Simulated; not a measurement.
# Calculations on C₃H₅BrO

### Relaxation

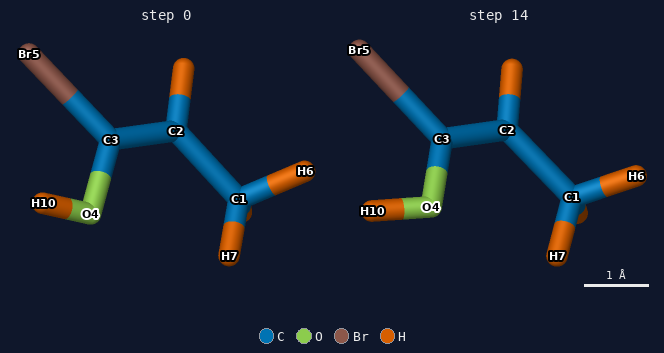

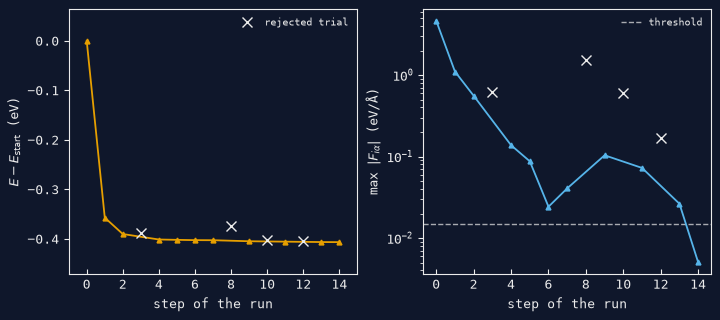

First and last geometry of a relaxation of C$_{3}$H$_{5}$BrO, with the history of the run. A stick model, seen at a tilt.

The run was meant to prepare an end point of a later path (torsion) calculation, from a guessed geometry; whether the relaxed structure still is that end point isn't judged here.

Computed with an electronic-structure code, RKS r2SCAN-D4/def2-SVP. Set-up: no spin polarisation; force threshold 0.015 eV/Å; at most 40 steps.

> Did the run converge, and what did it change?

It converged. The energy falls by 0.406 eV in 10 accepted moves (14 points after the start). The largest force component goes from 4.6 to 0.005 eV/Å. The line search rejected the trial steps at points 3, 8, 10, 12 of the run, counted from 0. The largest move after the best rigid fit is that of the O atom, 0.21 Å. By element the largest moves are O 0.21 Å, H 0.17 Å, Br 0.06 Å, C 0.04 Å. Near-neighbour distances that change, for instance: H–O 0.900 → 0.968 Å, C–H 1.041 → 1.103 Å, C–H 1.166 → 1.104 Å, C–O 1.397 → 1.347 Å. Bond angles that change, for instance: C–C–H 105.5° → 111.1°, H–C–H 112.4° → 108.4°, C–O–H 107.2° → 109.5°. Among other motions, groups turn about C–O by about 25°.

### Relaxation

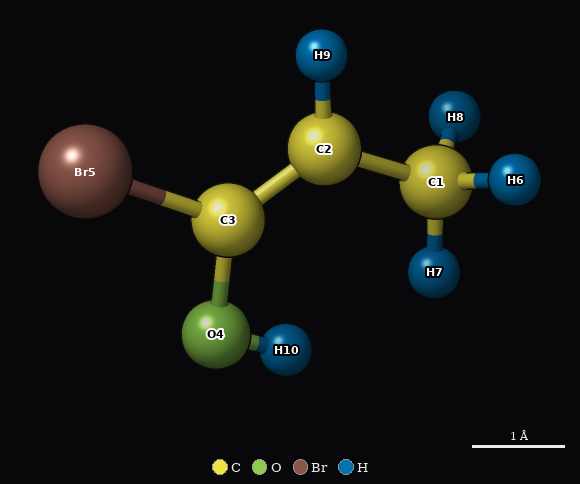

This is the input geometry for a relaxation of C$_{3}$H$_{5}$BrO. Style: ball-and-stick. Shown at a tilt.

The run was meant to prepare an end point of a later path (torsion) calculation, from a guessed geometry; whether the relaxed structure still is that end point isn't judged here.

The calculation used RKS r2SCAN-D4/def2-SVP.

Input file:
```yaml
crystal:
  periodic: [false, false, false]
  atoms:
    - { symbol: C, position_ang: [-1.1718, -0.8167, 0.1005] }
    - { symbol: C, position_ang: [-0.2687, 0.2817, 0.5402] }
    - { symbol: C, position_ang: [0.8642, 0.5831, -0.0667] }
    - { symbol: O, position_ang: [1.3895, -0.0831, -1.1765] }
    - { symbol: Br, position_ang: [2.0255, 1.914, 0.5718] }
    - { symbol: H, position_ang: [-2.191, -0.3042, -0.1397] }
    - { symbol: H, position_ang: [-0.8511, -1.3015, -0.7998] }
    - { symbol: H, position_ang: [-1.325, -1.49, 0.8798] }
    - { symbol: H, position_ang: [-0.5629, 0.8556, 1.4687] }
    - { symbol: H, position_ang: [0.8044, -0.72942, -1.40003] }
basis:
  gaussian: { orbitals: def2-SVP }
hamiltonian:
  xc: r2scan
  dispersion: d4
relax:
  f_tol: 0.015
  max_steps: 40
```

Launched with:
```bash
dft run input.yaml --threads 2 --pin off --max-ram 3072MiB --backend cpu --events-out ev --progress --plain --runs-dir out
```

Q: What does the optimiser find from here?

A: After 5 geometry steps the energy has fallen by 0.422 eV. Largest force component: 4.2 eV/Å at the start, 0.0096 eV/Å at the end. The atom that moves furthest after the best rigid fit is O4 (0.077 Å). Largest moves by element: O 0.077 Å, H 0.073 Å, C 0.062 Å, Br 0.027 Å. Some distances before and after: O4–H10 0.900 → 0.970 Å, C1–H8 1.041 → 1.104 Å, C1–H6 1.166 → 1.104 Å, C3–O4 1.397 → 1.346 Å. Among the angles between lasting bonds that change: C2–C1–H6 105.5° → 111.4°, H7–C1–H8 112.4° → 106.7°, C2–C3–O4 125.4° → 128.2°.

Final geometry:

```xyz
10

C    -1.2211   -0.7802    0.1067
C    -0.2629    0.2827    0.5496
C     0.9005    0.5640   -0.0630
O     1.4300   -0.0222   -1.1526
Br    2.0445    1.9331    0.5710
H    -2.2114   -0.3554   -0.1330
H    -0.8866   -1.3274   -0.7912
H    -1.3802   -1.5349    0.8960
H    -0.5227    0.8738    1.4304
H     0.8230   -0.7240   -1.4356
```

The end point in the same view:

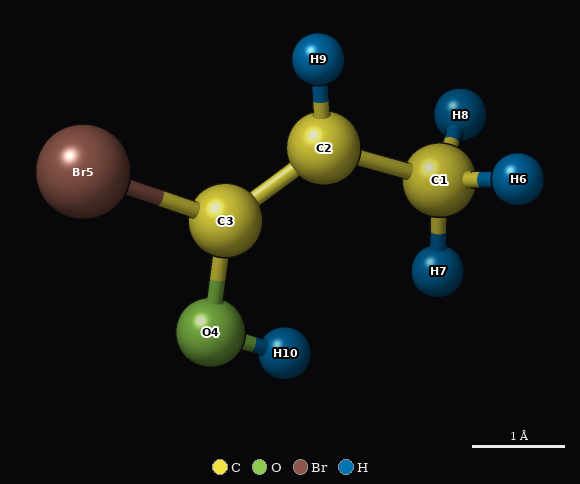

### Path

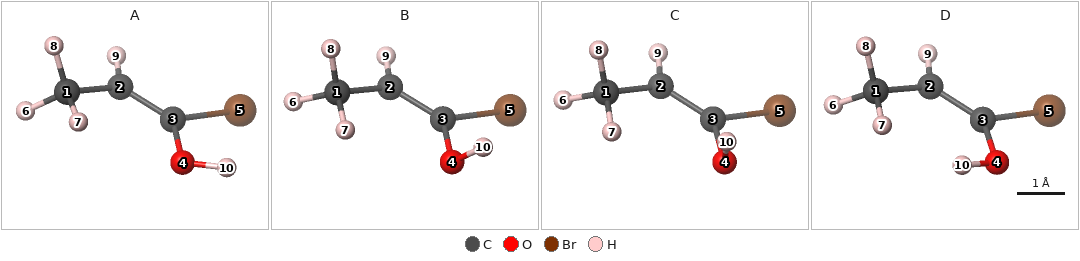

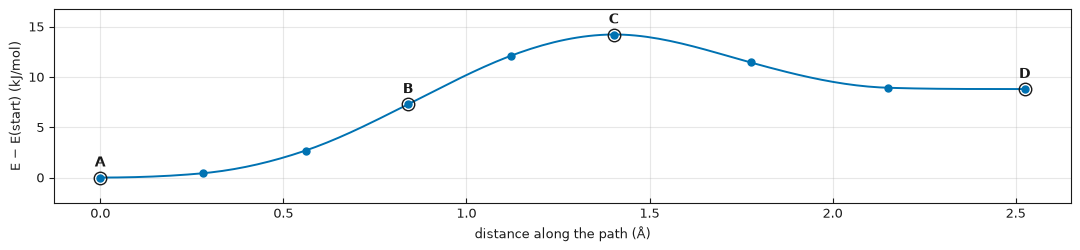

NEB run on C3H5BrO. Images are numbered from 0 (start) to 8 (end). Frames A to D are images 0, 3, 5, 8. A ball-and-stick model, seen from a free direction.

All numbers below come from RKS r2SCAN-D4/def2-SVP. Settings: 7 movable images; climbing image; force threshold 0.05 eV/Å; iteration limit 51; starting path through a guess of the saddle point.

Q: Describe the mechanism and the energy profile.

A: The motion is a rotation about the C3–O4 bond by about 155°. No bond forms or breaks between the ends. Forward barrier 14.2 kJ/mol, backward barrier 5.4 kJ/mol, with image 5 at the top; the reaction energy is +8.8 kJ/mol. The band is converged. At the top, the vibrational analysis gives one imaginary mode (296i cm⁻¹), as a transition state must have.

The run took 5.9 min on 2 threads of Arm Neoverse V1, with other jobs on the host, peak memory 0.18 GiB.
